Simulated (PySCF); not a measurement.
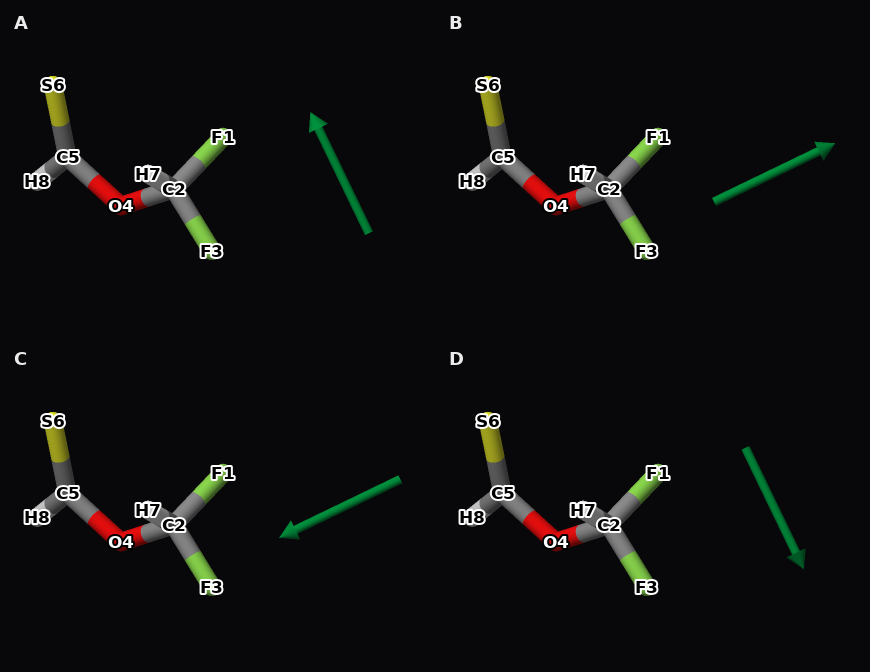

The same molecule four times, each with an arrow. Geometry: a frame of a GFN2-xTB molecular-dynamics simulation, not a minimum. Properties computed with PBE0/pcSseg-1, gas phase (PySCF 2.14.0).

Which arrow points along the dipole moment, from the negative to the positive end?

Answer. C. The dipole moment is 1.53 D; it points from the side of F1 to the side of H8 (the outermost atoms at the two ends).

Time and hardware: the PBE0/pcSseg-1 NMR shielding run behind this took 6.6 s of wall time on one thread of Intel Xeon Platinum 8375C. Shared host.
